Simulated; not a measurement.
AlH$_{3}$ClF: geometry relaxation

AlH$_{3}$ClF, computed with RKS B3LYP-D4/6-31G*.

The input holds or restrains some coordinates. It belongs to a series of runs on one base structure; here: pulled along the bonds that form and break, towards end B. Figures and captions count atoms from 1; the log counts them from 0 in places.

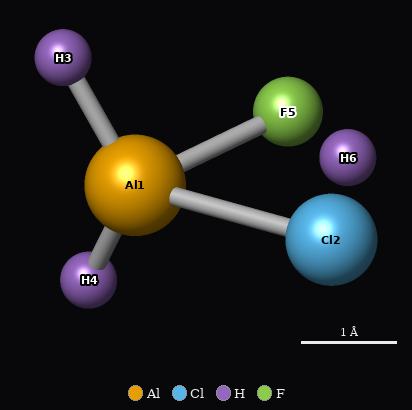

Fig. 1: The structure as given in the input (ball-and-stick view, seen at a tilt; atoms are numbered from 1 in the order of the input). Sticks mark near contacts. Bond lengths as drawn: Al–Cl 2.58 Å, Al–F 1.99 Å and Al–H 1.56 Å.

Input:
```yaml
crystal:
  periodic: [false, false, false]
  atoms:
    - { symbol: Al, position_ang: [0.0, 0.0, 0.0] }
    - { symbol: Cl, position_ang: [0.0, 0.0, 2.58] }
    - { symbol: H, position_ang: [1.351, 0.0, -0.78] }
    - { symbol: H, position_ang: [-1.351, 0.0, -0.78] }
    - { symbol: F, position_ang: [0.0832, -1.8866, 0.6275] }
    - { symbol: H, position_ang: [0.0621, -1.4096, 1.7633] }
basis:
  gaussian: { orbitals: "6-31G*" }
hamiltonian:
  xc: b3lyp
  dispersion: d4
relax:
  f_tol: 0.15
  max_steps: 25
  restrain:
    - { distance: [0, 4], at: 1.69, k: 30.0 }
    - { distance: [5, 1], at: 1.37, k: 30.0 }
    - { distance: [0, 1], at: 3.43, k: 30.0 }
    - { distance: [5, 4], at: 2.12, k: 30.0 }
output:
  orbitals: {}
```

Machine: 1 thread of Arm Neoverse V2, 24 GiB of memory available, shared host.

Run as:
```bash
dft run input.yaml --threads 1 --pin off --max-ram 2048MiB --backend cpu --events-out ev --progress --plain --runs-dir out
```

Log:
```
The last accepted step is kept in [file] (removed where the run ends without a failure and the disk answers)
Engine: dft, aarch64-unknown-linux-gnu
Functional definition: B3LYP
  parameter a0 = 0.2
  parameter ax = 0.72
  parameter ac = 0.81
  exchange = (1 - a0 - ax)*slater_x + ax*b88_x + a0*exact_x
  correlation = (1 - ac)*vwn_rpa_c + ac*lyp_c
594 factors; integrals over basis functions are off by at most 5.2e-4 eV
mean field evaluation 1: about -21884.5774 eV, gradient 3.0e1 eV
mean field evaluation 2: about -21882.6624 eV, gradient 4.9e1 eV
mean field evaluation 4: about -21886.2927 eV, gradient 1.5e0 eV
mean field evaluation 8: about -21886.3066 eV, gradient 5.1e-2 eV
mean field -21886.30655975 eV, -804.3069309994 hartree, gradient 2.2e-5 eV, S^2 0.000000; 0 other end points of the search recorded, 0 dependent functions left out
the calculation of the forces begins
reference -21886.30680444 eV, -804.3069399916 hartree; 21, 21 occupied and 38, 38 virtual orbitals, 594 factors
relax step   1: F+E_penalty+E_count = -21886.45352276 eV  Δ(F+E_penalty+E_count) = +0.000e0 eV  max|allowed force component| = 2.457e0 eV/Å  E_restraint = 25.02943983 eV  max|allowed force component, restraints' pulls added| = 2.717e1 eV/Å  Δτ_max = 0.0000 Å  (24 SCF iters, accepted)
  distance Al 0 - F 4 = 1.9900 Å
  distance H 5 - Cl 1 = 1.6303 Å
  distance Al 0 - Cl 1 = 2.5800 Å
  distance H 5 - F 4 = 1.2321 Å
these checks for a lower state are left out or cut short: starts, cluster_reference, orbital_swaps, neighbouring_geometries, increment
594 factors; integrals over basis functions are off by at most 6.1e-4 eV
mean field evaluation 16: about -21886.1091 eV, gradient 8.0e-1 eV
mean field -21886.11756485 eV, -804.2999855650 hartree, gradient 7.1e-5 eV, S^2 0.000000; 0 other end points of the search recorded, 0 dependent functions left out
the calculation of the forces begins
reference -21886.11781810 eV, -804.2999948717 hartree; 21, 21 occupied and 38, 38 virtual orbitals, 594 factors
relax step   2: F+E_penalty+E_count = -21886.25955044 eV  Δ(F+E_penalty+E_count) = +1.940e-1 eV  max|allowed force component| = 3.364e0 eV/Å  E_restraint = 9.93586694 eV  max|allowed force component, restraints' pulls added| = 1.947e1 eV/Å  Δτ_max = 0.1950 Å  (29 SCF iters, accepted)
  distance Al 0 - F 4 = 1.8861 Å
  distance H 5 - Cl 1 = 1.5221 Å
  distance Al 0 - Cl 1 = 2.9309 Å
  distance H 5 - F 4 = 1.5270 Å
these checks for a lower state are left out or cut short: starts, cluster_reference, orbital_swaps, neighbouring_geometries, increment
594 factors; integrals over basis functions are off by at most 7.0e-4 eV
mean field -21886.50721260 eV, -804.3143048557 hartree, gradient 7.3e-5 eV, S^2 0.000000; 0 other end points of the search recorded, 0 dependent functions left out
the calculation of the forces begins
reference -21886.50747000 eV, -804.3143143150 hartree; 21, 21 occupied and 38, 38 virtual orbitals, 594 factors
relax step   3: F+E_penalty+E_count = -21886.64405143 eV  Δ(F+E_penalty+E_count) = -3.845e-1 eV  max|allowed force component| = 3.009e0 eV/Å  E_restraint = 2.09709381 eV  max|allowed force component, restraints' pulls added| = 8.491e0 eV/Å  Δτ_max = 0.1948 Å  (29 SCF iters, accepted)
  distance Al 0 - F 4 = 1.7630 Å
  distance H 5 - Cl 1 = 1.3920 Å
  distance Al 0 - Cl 1 = 3.1702 Å
  distance H 5 - F 4 = 1.8621 Å
these checks for a lower state are left out or cut short: starts, cluster_reference, orbital_swaps, neighbouring_geometries, increment
594 factors; integrals over basis functions are off by at most 7.1e-4 eV
mean field evaluation 32: about -21886.9261 eV, gradient 1.6e-5 eV
mean field -21886.92605322 eV, -804.3296969644 hartree, gradient 1.7e-5 eV, S^2 0.000000; 0 other end points of the search recorded, 0 dependent functions left out
the calculation of the forces begins
reference -21886.92631195 eV, -804.3297064727 hartree; 21, 21 occupied and 38, 38 virtual orbitals, 594 factors
relax step   4: F+E_penalty+E_count = -21887.05711469 eV  Δ(F+E_penalty+E_count) = -4.131e-1 eV  max|allowed force component| = 7.550e-1 eV/Å  E_restraint = 0.06402743 eV  max|allowed force component, restraints' pulls added| = 1.232e0 eV/Å  Δτ_max = 0.1946 Å  (26 SCF iters, accepted)
  distance Al 0 - F 4 = 1.6714 Å
  distance H 5 - Cl 1 = 1.3232 Å
  distance Al 0 - Cl 1 = 3.3967 Å
  distance H 5 - F 4 = 2.0951 Å
these checks for a lower state are left out or cut short: starts, cluster_reference, orbital_swaps, neighbouring_geometries, increment
594 factors; integrals over basis functions are off by at most 7.3e-4 eV
mean field -21887.00449020 eV, -804.3325794704 hartree, gradient 1.1e-5 eV, S^2 0.000000; 0 other end points of the search recorded, 0 dependent functions left out
the calculation of the forces begins
reference -21887.00474732 eV, -804.3325889195 hartree; 21, 21 occupied and 38, 38 virtual orbitals, 594 factors
relax step   5: F+E_penalty+E_count = -21887.13533211 eV  Δ(F+E_penalty+E_count) = -7.822e-2 eV  max|allowed force component| = 9.185e-1 eV/Å  E_restraint = 0.02382458 eV  max|allowed force component, restraints' pulls added| = 3.501e-1 eV/Å  Δτ_max = 0.2000 Å  (26 SCF iters, accepted)
  distance Al 0 - F 4 = 1.6806 Å
  distance H 5 - Cl 1 = 1.3348 Å
  distance Al 0 - Cl 1 = 3.4177 Å
  distance H 5 - F 4 = 2.1094 Å
these checks for a lower state are left out or cut short: starts, cluster_reference, orbital_swaps, neighbouring_geometries, increment
594 factors; integrals over basis functions are off by at most 7.7e-4 eV
mean field -21887.01857801 eV, -804.3330971877 hartree, gradient 1.4e-5 eV, S^2 0.000000; 0 other end points of the search recorded, 0 dependent functions left out
the calculation of the forces begins
reference -21887.01883594 eV, -804.3331066665 hartree; 21, 21 occupied and 38, 38 virtual orbitals, 594 factors
relax step   6: F+E_penalty+E_count = -21887.14889965 eV  Δ(F+E_penalty+E_count) = -1.357e-2 eV  max|allowed force component| = 9.539e-1 eV/Å  E_restraint = 0.01996196 eV  max|allowed force component, restraints' pulls added| = 2.701e-2 eV/Å  Δτ_max = 0.1149 Å  (25 SCF iters, accepted)
```

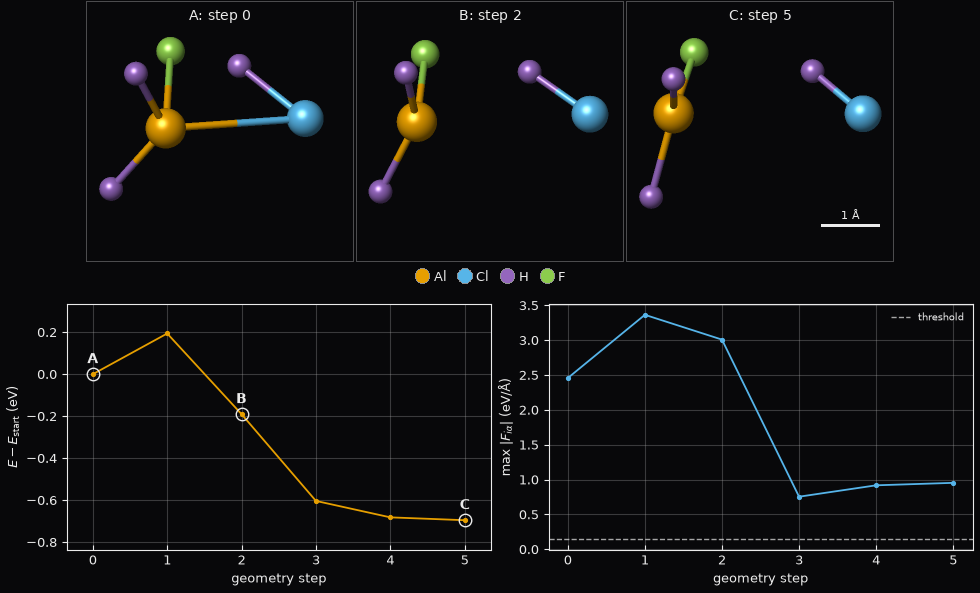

Fig. 2: Frames of the restrained relaxation (ball-and-stick view, seen at a tilt) above the curves, on which the letters mark them (the first geometry is step 0 here and step 1 in the log).

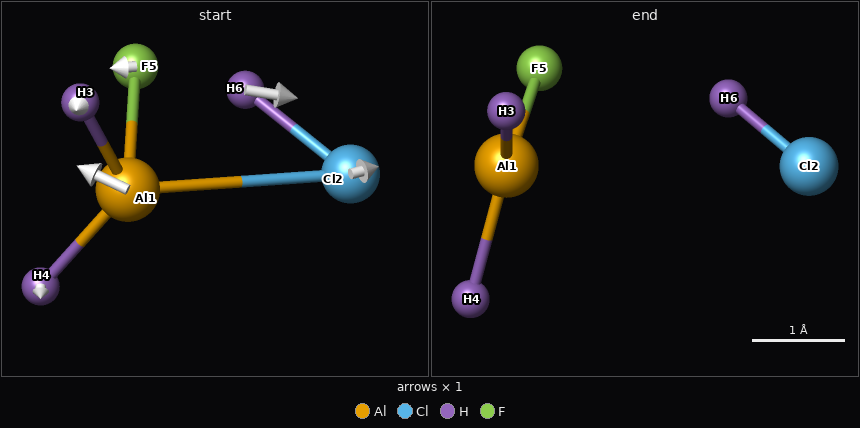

Fig. 3: Before (left) and after (right) the restrained relaxation, at one scale (ball-and-stick view, seen at a tilt). The white arrows give the displacements, at true length. Al1 moves most after the best rigid fit: 0.63 Å. By element the largest moves are Al 0.63 Å, H 0.61 Å, Cl 0.36 Å, F 0.30 Å. Among the contacts that change: Al1–Cl2 2.580 → 3.427 Å, Al1–F5 1.990 → 1.682 Å, Cl2–H6 1.630 → 1.335 Å, Al1–H3 1.560 → 1.578 Å. Bonds break: Al1–Cl2 (2.58 → 3.43 Å). Among the angles that change: H3–Al1–F5 97.0° → 116.6°, H4–Al1–F5 101.2° → 116.1°, H3–Al1–H4 120.0° → 127.1°. After 5 geometry steps the energy has fallen by 0.695 eV. Largest force component: 2.5 eV/Å at the start, 0.95 eV/Å at the end. (Atoms are counted from 1 in the order of the input.)

```
  distance Al 0 - F 4 = 1.6822 Å
  distance H 5 - Cl 1 = 1.3346 Å
  distance Al 0 - Cl 1 = 3.4272 Å
  distance H 5 - F 4 = 2.1166 Å
594 factors; integrals over basis functions are off by at most 7.7e-4 eV
mean field -21887.01857801 eV, -804.3330971877 hartree, gradient 1.4e-5 eV, S^2 0.000000; 1 other end points of the search recorded, 0 dependent functions left out
the calculation of the forces begins
reference -21887.01883594 eV, -804.3331066665 hartree; 21, 21 occupied and 38, 38 virtual orbitals, 594 factors
Total energy: -21887.14915758 eV, -804.3378958987 hartree
Atom 0 at     0.033208    -0.412063    -0.480200 Å, force     0.006027    -0.169628     0.184803 eV/Å
Atom 1 at     0.015957    -0.075441     2.930421 Å, force    -0.021318    -0.953898    -0.544656 eV/Å
Atom 2 at     1.422941     0.202864    -0.903961 Å, force     0.008285    -0.001928    -0.001280 eV/Å
Atom 3 at    -1.399861     0.154009    -0.814875 Å, force    -0.016102     0.010356    -0.013191 eV/Å
Atom 4 at     0.077058    -1.887313     0.326996 Å, force    -0.009079     0.208172     0.005237 eV/Å
Atom 5 at    -0.004003    -1.278256     2.352419 Å, force     0.032188     0.906926     0.369087 eV/Å
Dipole moment:    -0.008970    -0.025900    -0.241073 e Å
```

Trajectory as extended XYZ (Å, eV, eV/Å), 6 frames, from step=1 to step=6:
```
6
Properties=species:S:1:pos:R:3:forces:R:3 step=1 energy=-21886.45352
Al    0.0000    0.0000    0.0000    0.1400  -2.4570   0.7106
Cl    0.0000    0.0000    2.5800    0.0091  -0.1243  -1.2726
H     1.3510    0.0000   -0.7800    0.4247   0.6512   0.2218
H    -1.3510    0.0000   -0.7800   -0.4393   0.5483   0.2710
F     0.0832   -1.8866    0.6275   -0.1488   1.6976   1.3633
H     0.0621   -1.4096    1.7633    0.0142  -0.3158  -1.2941
6
Properties=species:S:1:pos:R:3:forces:R:3 step=2 energy=-21886.25955
Al    0.0036   -0.0948   -0.1704    0.1081  -3.3644   1.1871
Cl    0.0021   -0.0474    2.7602    0.0701  -1.5283  -1.7266
H     1.3730    0.0090   -0.7893    1.0913   0.8386  -0.2264
H    -1.3720    0.0072   -0.7879   -1.0293   0.7092  -0.1270
F     0.0808   -1.8609    0.4873   -0.1848   2.1341   0.5608
H     0.0577   -1.3094    1.9110   -0.0554   1.2109   0.3320
6
Properties=species:S:1:pos:R:3:forces:R:3 step=3 energy=-21886.64405
Al    0.0065   -0.1944   -0.2931    0.0547  -3.0086   0.7305
Cl    0.0037   -0.0802    2.8751    0.0647  -1.4240  -1.3039
H     1.3966    0.0259   -0.7961    1.2355   0.9723  -0.3296
H    -1.3937    0.0214   -0.7925   -1.1270   0.8127  -0.2147
F     0.0779   -1.8421    0.3300   -0.1723   1.4239   0.2998
H     0.0543   -1.2268    2.0874   -0.0556   1.2237   0.8178
6
Properties=species:S:1:pos:R:3:forces:R:3 step=4 energy=-21887.05711
Al    0.0101   -0.3267   -0.4357    0.0410  -0.7550  -0.0043
Cl    0.0044   -0.0868    2.9525    0.0304  -0.6185  -0.5487
H     1.4530    0.0939   -0.8083    0.2839   0.5624  -0.1527
H    -1.4447    0.0770   -0.7984   -0.2483   0.4514  -0.0944
F     0.0678   -1.8483    0.2534   -0.0812  -0.1352   0.4624
H     0.0547   -1.2053    2.2474   -0.0258   0.4949   0.3376
6
Properties=species:S:1:pos:R:3:forces:R:3 step=5 energy=-21887.13533
Al    0.0309   -0.3918   -0.4740    0.1743  -0.2797   0.1517
Cl    0.0893   -0.0885    2.9297   -0.2188  -0.9185  -0.5563
H     1.4321    0.1921   -0.9033   -0.0546   0.1174  -0.0456
H    -1.4233    0.1226   -0.8002    0.0018   0.0606  -0.0017
F     0.1326   -1.8662    0.3261   -0.1508   0.1451   0.0560
H    -0.1163   -1.2644    2.3325    0.2480   0.8751   0.3959
6
Properties=species:S:1:pos:R:3:forces:R:3 step=6 energy=-21887.14890
Al    0.0332   -0.4121   -0.4802    0.0060  -0.1696   0.1848
Cl    0.0160   -0.0754    2.9304   -0.0213  -0.9539  -0.5447
H     1.4229    0.2029   -0.9040    0.0083  -0.0019  -0.0013
H    -1.3999    0.1540   -0.8149   -0.0161   0.0104  -0.0132
F     0.0771   -1.8873    0.3270   -0.0091   0.2082   0.0052
H    -0.0040   -1.2783    2.3524    0.0322   0.9069   0.3691
```

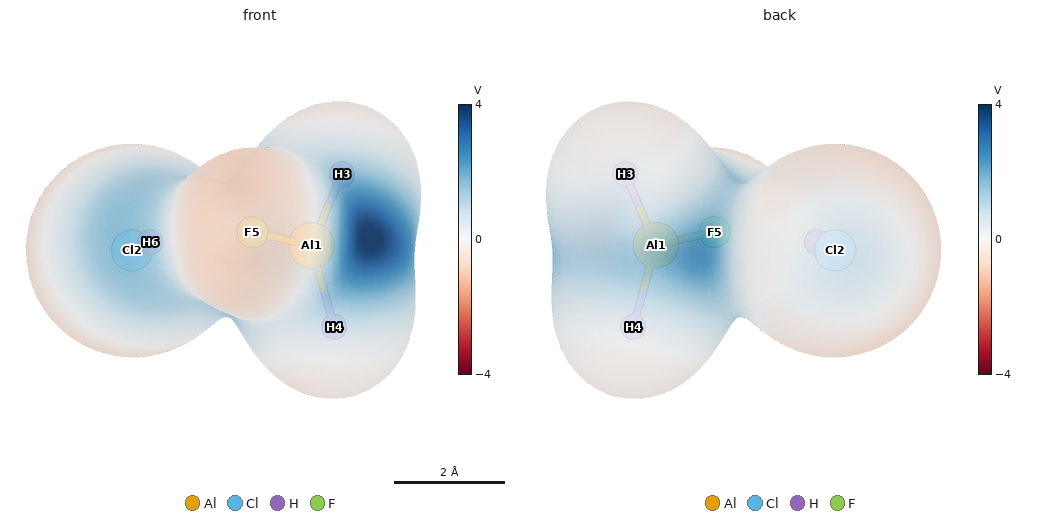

Fig. 4: The electrostatic potential painted on the density surface at 0.002 e/bohr³, seen face on and from behind; red is negative and blue positive.

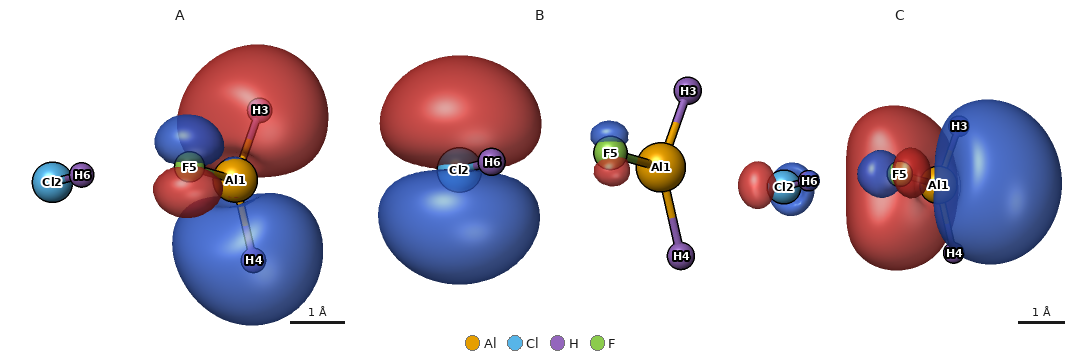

Fig. 5: Three frontier orbitals at ±0.08 Å⁻³ᐟ² (red and blue are the two phases). B is the HOMO−1 (−9.23 eV). A is the HOMO (−8.58 eV). By Hirshfeld shares it lies mainly on Al1 (30 %), H4 (30 %) and H3 (30 %). C is the LUMO (−1.42 eV). By Hirshfeld shares it lies mainly on Al1 (80 %). The HOMO–LUMO gap is 7.16 eV between the orbital energies.

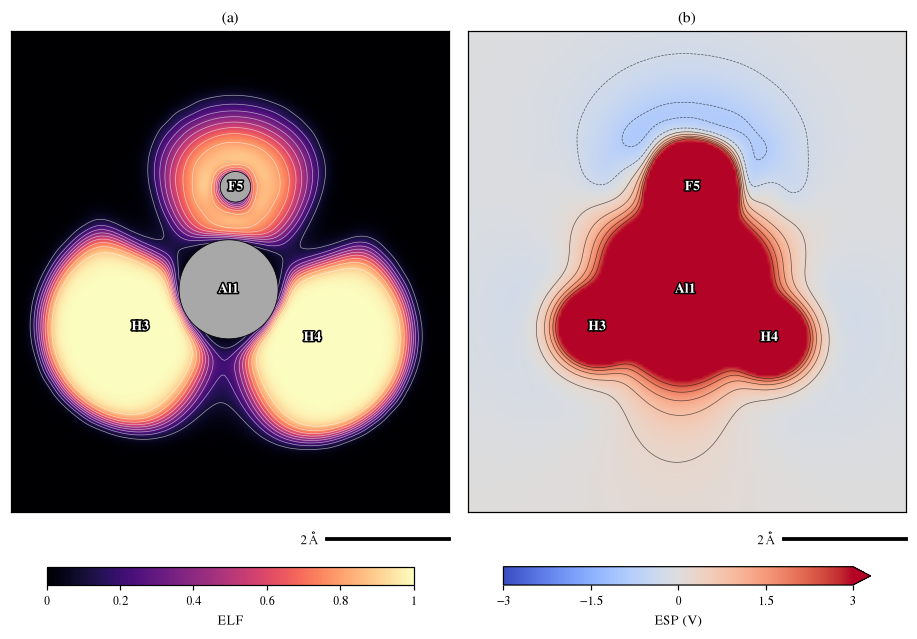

Fig. 6: (a) ELF; (b) electrostatic potential on the plane of atoms H4, Al1 and F5. Grey discs, where drawn, cover atomic cores. Al–F (1.68 Å): the ELF peaks at about 0.85 in the valence shell of F, 0.5 Å from its nucleus, and is about 0.30 at the midpoint. Al–H (1.58 Å): the ELF climbs to about 1 towards the hydrogen, as it does in any bond to H.

Results in brief:

| quantity | value |
| --- | --- |
| outcome | converged under the restraints of the input |
| total energy | −21887.1492 eV |
| mean-field energy | −21887.0188 eV |
| largest force (length of the vector) at the end, held atoms and coordinates included | 1.099 eV/Å |
| wall time | 12 s |
| peak memory | 0.13 GiB |
